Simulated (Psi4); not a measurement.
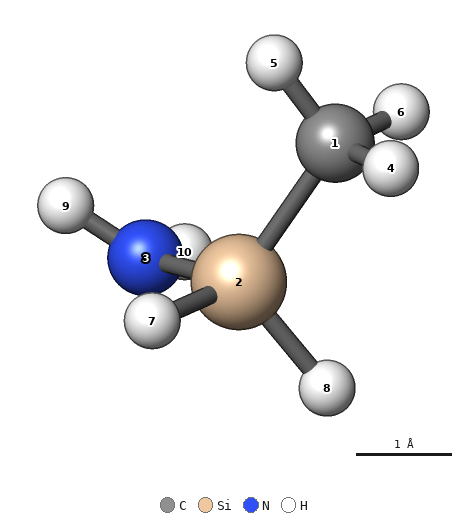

The structure (ball-and-stick view, seen at a tilt; atoms are numbered from 1 in the order of the input).

# Run report: CH7NSi, energy and gradient calculation

The run: energy and gradient calculation of CH7NSi. Method and program: HF/aug-cc-pVDZ, RHF (Psi4 1.11).

The geometry comes from this level: PBE0-D4/def2-TZVP.

**Output**
```
gradient() will perform analytic gradient computation.

   => Loading Basis Set <=

    Name: AUG-CC-PVDZ
    Role: ORBITAL
    Keyword: BASIS

         ---------------------------------------------------------
                                   SCF
                              RHF Reference
                        1 Threads,   1525 MiB Core
         ---------------------------------------------------------

  ==> Geometry <==

    Molecular point group: c1
    Full point group: C1

    Geometry (in Angstrom), charge = 0, multiplicity = 1:

       Center              X                  Y                   Z               Mass
    ------------   -----------------  -----------------  -----------------  -----------------
         C           -1.359398719321     0.728605231399    -0.604818580382    12.000000000000
         SI           0.005901280679    -0.460294768601    -0.131018580382    27.976926534650
         N            1.282701280679     0.184005231399     0.825381419618    14.003074004430
         H           -2.117198719321     0.221205231399    -1.209318580382     1.007825032230
         H           -0.968598719321     1.565905231399    -1.188818580382     1.007825032230
         H           -1.853298719321     1.135805231399     0.281381419618     1.007825032230
         H            0.623101280679    -0.987494768601    -1.379218580382     1.007825032230
         H           -0.594598719321    -1.579294768601     0.646181419618     1.007825032230
         H            1.969801280679     0.797905231399     0.420081419618     1.007825032230
         H            1.140801280679     0.391605231399     1.800081419618     1.007825032230

  Running in c1 symmetry.

  Rotational constants: A =      0.65016  B =      0.20023  C =      0.17165 [cm^-1]
  Rotational constants: A =  19491.30955  B =   6002.59850  C =   5145.99847 [MHz]
  Nuclear repulsion =  116.432124678707623

  Charge       = 0
  Multiplicity = 1
  Electrons    = 34
  Nalpha       = 17
  Nbeta        = 17

  ==> Algorithm <==

  SCF Algorithm Type is DF.
  DIIS enabled.
  MOM disabled.
  Fractional occupation disabled.
  Guess Type is SAD.
  Energy threshold   = 1.00e-08
  Density threshold  = 1.00e-08
  Integral threshold = 1.00e-12

  ==> Primary Basis <==

  Basis Set: AUG-CC-PVDZ
    Blend: AUG-CC-PVDZ
    Number of shells: 64
    Number of basis functions: 136
    Number of Cartesian functions: 142
    Spherical Harmonics?: true
    Max angular momentum: 2

   => Loading Basis Set <=

    Name: (AUG-CC-PVDZ AUX)
    Role: JKFIT
    Keyword: DF_BASIS_SCF

  ==> Integral Setup <==

  DFHelper Memory: AOs need 0.077 GiB; user supplied 1.118 GiB.
  SCF_SUBTYPE=INCORE selected. In-core MEM_DF algorithm will be used.
  Using in-core AOs.

  ==> MemDFJK: Density-Fitted J/K Matrices <==

    J tasked:                   Yes
    K tasked:                   Yes
    wK tasked:                   No
    Memory [MiB]:              1144
    Algorithm:                 Core
    Schwarz Cutoff:           1E-12
    Mask sparsity (%):       0.0000
    Fitting Condition:        1E-10

   => Auxiliary Basis Set <=

  Basis Set: (AUG-CC-PVDZ AUX)
    Blend: AUG-CC-PVDZ-JKFIT
    Number of shells: 180
    Number of basis functions: 524
    Number of Cartesian functions: 597
    Spherical Harmonics?: true
    Max angular momentum: 3

  Minimum eigenvalue in the overlap matrix is 2.3234290072E-04.
  Reciprocal condition number of the overlap matrix is 1.9829392755E-05.
    Using symmetric orthogonalization.

  ==> Pre-Iterations <==

  SCF Guess: Superposition of Atomic Densities via on-the-fly atomic UHF (no occupation information).

   -------------------------
    Irrep   Nso     Nmo
   -------------------------
     A        136     136
   -------------------------
    Total     136     136
   -------------------------

  ==> Iterations <==

                           Total Energy        Delta E     RMS |[F,P]|

   @DF-RHF iter SAD:  -384.61168191924537   -3.84612e+02   0.00000e+00
   @DF-RHF iter   1:  -385.18121512153289   -5.69533e-01   4.28974e-03 EDIIS/DIIS
   @DF-RHF iter   2:  -385.32204783580897   -1.40833e-01   2.19350e-03 EDIIS/DIIS
   @DF-RHF iter   3:  -385.36365718123017   -4.16093e-02   3.21822e-04 EDIIS/DIIS
   @DF-RHF iter   4:  -385.36542228797589   -1.76511e-03   1.11665e-04 EDIIS/DIIS
   @DF-RHF iter   5:  -385.36558470614193   -1.62418e-04   1.97351e-05 DIIS
   @DF-RHF iter   6:  -385.36559343716345   -8.73102e-06   3.25530e-06 DIIS
   @DF-RHF iter   7:  -385.36559375262232   -3.15459e-07   8.57836e-07 DIIS
   @DF-RHF iter   8:  -385.36559377603879   -2.34165e-08   2.15715e-07 DIIS
   @DF-RHF iter   9:  -385.36559377783942   -1.80063e-09   6.38416e-08 DIIS
   @DF-RHF iter  10:  -385.36559377801677   -1.77351e-10   1.61826e-08 DIIS
   @DF-RHF iter  11:  -385.36559377802729   -1.05160e-11   3.36918e-09 DIIS
  Energy and wave function converged.

  ==> Post-Iterations <==

    Orbital Energies [Eh]
    ---------------------

    Doubly Occupied:

       1A    -68.783280     2A    -15.538332     3A    -11.206289
       4A     -6.128092     5A     -4.235106     6A     -4.234607
       7A     -4.233957     8A     -1.133960     9A     -0.941626
      10A     -0.700546    11A     -0.655741    12A     -0.562761
      13A     -0.555561    14A     -0.526897    15A     -0.470378
      16A     -0.455855    17A     -0.388049

    Virtual:

      18A      0.032537    19A      0.048486    20A      0.050625
      21A      0.053684    22A      0.072437    23A      0.074280
      24A      0.081726    25A      0.088731    26A      0.090295
      27A      0.121741    28A      0.142873    29A      0.161563
      30A      0.164961    31A      0.168789    32A      0.183273
      33A      0.189996    34A      0.204858    35A      0.206872
      36A      0.212990    37A      0.235958    38A      0.247457
      39A      0.254195    40A      0.267777    41A      0.280020
      42A      0.290681    43A      0.339166    44A      0.358404
      45A      0.364378    46A      0.366362    47A      0.399858
      48A      0.413963    49A      0.438904    50A      0.443525
      51A      0.447601    52A      0.450668    53A      0.467218
      54A      0.485576    55A      0.494031    56A      0.497059
      57A      0.515265    58A      0.521188    59A      0.533482
      60A      0.545239    61A      0.547914    62A      0.561277
      63A      0.566500    64A      0.589184    65A      0.596036
      66A      0.603372    67A      0.626722    68A      0.644921
      69A      0.653032    70A      0.677173    71A      0.678878
      72A      0.698641    73A      0.719233    74A      0.724419
      75A      0.725659    76A      0.750610    77A      0.772235
      78A      0.786304    79A      0.822147    80A      0.885512
      81A      0.885929    82A      0.914824    83A      0.940310
      84A      0.962536    85A      1.017373    86A      1.027450
      87A      1.068052    88A      1.072362    89A      1.122021
      90A      1.146533    91A      1.170653    92A      1.175337
      93A      1.240398    94A      1.321712    95A      1.372135
      96A      1.382520    97A      1.430694    98A      1.450328
      99A      1.466587   100A      1.519554   101A      1.586783
     102A      1.786675   103A      1.821413   104A      1.899658
     105A      1.906947   106A      1.932896   107A      1.991229
     108A      2.017154   109A      2.031104   110A      2.070941
     111A      2.089398   112A      2.111370   113A      2.122649
     114A      2.144554   115A      2.188001   116A      2.207401
     117A      2.229811   118A      2.231532   119A      2.283402
     120A      2.330036   121A      2.360938   122A      2.402219
     123A      2.424981   124A      2.480129   125A      2.498248
     126A      2.557483   127A      2.566324   128A      2.600208
     129A      2.784832   130A      2.796274   131A      2.850545
     132A      2.929538   133A      2.988311   134A      3.009850
     135A      3.329777   136A      3.533344

    Final Occupation by Irrep:
              A
    DOCC [    17 ]
    NA   [    17 ]
    NB   [    17 ]

  @DF-RHF Final Energy:  -385.36559377802729

   => Energetics <=

    Nuclear Repulsion Energy =            116.4321246787076234
    One-Electron Energy =                -762.0933622391800100
    Two-Electron Energy =                 260.2956437824450973
    Total Energy =                       -385.3655937780272893

Computation Completed

Properties will be evaluated at   0.000000,   0.000000,   0.000000 [a0]

Properties computed using the SCF density matrix

 Multipole Moments:

 ------------------------------------------------------------------------------------
     Multipole            Electronic (a.u.)      Nuclear  (a.u.)        Total (a.u.)
 ------------------------------------------------------------------------------------

 L = 1.  Multiply by 2.5417464519 to convert [e a0] to [Debye]
 Dipole X            :          1.6678041           -1.6910336           -0.0232295
 Dipole Y            :         -0.8905307            1.4384177            0.5478870
 Dipole Z            :          0.7423086           -0.5955127            0.1467959
 Magnitude           :                                                    0.5676872

 ------------------------------------------------------------------------------------

	total time  =          1 seconds =       0.02 minutes

         ------------------------------------------------------------
                                   SCF GRAD
         ------------------------------------------------------------

  ==> Geometry <==

    Molecular point group: c1
    Full point group: C1

    Geometry (in Angstrom), charge = 0, multiplicity = 1:

       Center              X                  Y                   Z               Mass
    ------------   -----------------  -----------------  -----------------  -----------------
         C           -1.359398719321     0.728605231399    -0.604818580382    12.000000000000
         SI           0.005901280679    -0.460294768601    -0.131018580382    27.976926534650
         N            1.282701280679     0.184005231399     0.825381419618    14.003074004430
         H           -2.117198719321     0.221205231399    -1.209318580382     1.007825032230
         H           -0.968598719321     1.565905231399    -1.188818580382     1.007825032230
         H           -1.853298719321     1.135805231399     0.281381419618     1.007825032230
         H            0.623101280679    -0.987494768601    -1.379218580382     1.007825032230
         H           -0.594598719321    -1.579294768601     0.646181419618     1.007825032230
         H            1.969801280679     0.797905231399     0.420081419618     1.007825032230
         H            1.140801280679     0.391605231399     1.800081419618     1.007825032230

  Nuclear repulsion =  116.432124678707623

  ==> Basis Set <==

  Basis Set: AUG-CC-PVDZ
    Blend: AUG-CC-PVDZ
    Number of shells: 64
    Number of basis functions: 136
    Number of Cartesian functions: 142
    Spherical Harmonics?: true
    Max angular momentum: 2

  ==> DFJKGrad: Density-Fitted SCF Gradients <==

    Gradient:                    1
    J tasked:                  Yes
    K tasked:                  Yes
    wK tasked:                  No
    Integrals threads:           1
    Memory [MiB]:             1144
    Schwarz Cutoff:          1E-12
    Fitting Condition:       1E-10

   => Auxiliary Basis Set <=

  Basis Set: (AUG-CC-PVDZ AUX)
    Blend: AUG-CC-PVDZ-JKFIT
    Number of shells: 180
    Number of basis functions: 524
    Number of Cartesian functions: 597
    Spherical Harmonics?: true
    Max angular momentum: 3

  -Total Gradient:
     Atom            X                  Y                   Z
    ------   -----------------  -----------------  -----------------
       1        0.005220116840    -0.004448942667     0.001756614279
       2        0.004870331608     0.009906917097     0.005837408647
       3       -0.013746591661    -0.010553340792    -0.011378552174
       4       -0.000444554117    -0.000436249747    -0.000397480768
       5        0.000445454820     0.000019742115    -0.000243117695
       6       -0.000016540068    -0.000163075515     0.000537111836
       7       -0.000128593854     0.000253710313     0.000478897886
       8        0.000279110740     0.000452956214    -0.000185729788
       9        0.005073270911     0.004108707763    -0.003722100520
      10       -0.001552005219     0.000859575219     0.007316948298

	total time  =          1 seconds =       0.02 minutes
```

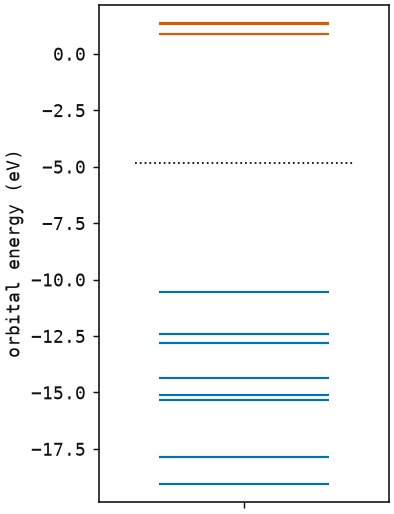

Orbital energies near the frontier; the dotted line parts filled from empty levels, and levels within 0.02 eV of each other stand side by side. Highest filled −10.56 eV, lowest empty 0.89 eV, 11.45 eV apart.

This output came from the following input.

**The input (calc.py)**
```python
import psi4

psi4.set_memory(1600000000)
psi4.set_num_threads(1)
psi4.core.set_output_file('run.log', False)

mol = psi4.geometry("""
0 1
C     -1.164000     0.523700    -0.550500
Si     0.201300    -0.665200    -0.076700
N      1.478100    -0.020900     0.879700
H     -1.921800     0.016300    -1.155000
H     -0.773200     1.361000    -1.134500
H     -1.657900     0.930900     0.335700
H      0.818500    -1.192400    -1.324900
H     -0.399200    -1.784200     0.700500
H      2.165200     0.593000     0.474400
H      1.336200     0.186700     1.854400
symmetry c1
""")

psi4.set_options({
    'basis': 'aug-cc-pVDZ',
    'scf_type': 'df',
    'scf_initial_accelerator': 'ediis',
})

result = psi4.gradient('hf', molecule=mol)
print('gradient / Eh bohr^-1')
print(result.np.round(6))
```

Launched with:
```bash
python calc.py
```

**Key numbers**

| quantity | value |
| --- | --- |
| outcome | converged |
| total energy | −385.365594 hartree |
| basis functions | 136 |
| largest force | 1.066 eV/Å |
| HOMO | −10.56 eV |
| LUMO | 0.89 eV |
| dipole moment | 1.44 D |
| hardware | 1 thread of AMD EPYC (Zen 5), 16 GiB of memory available, shared host |
| wall time | 2.6 s |
| peak memory | 0.32 GiB |
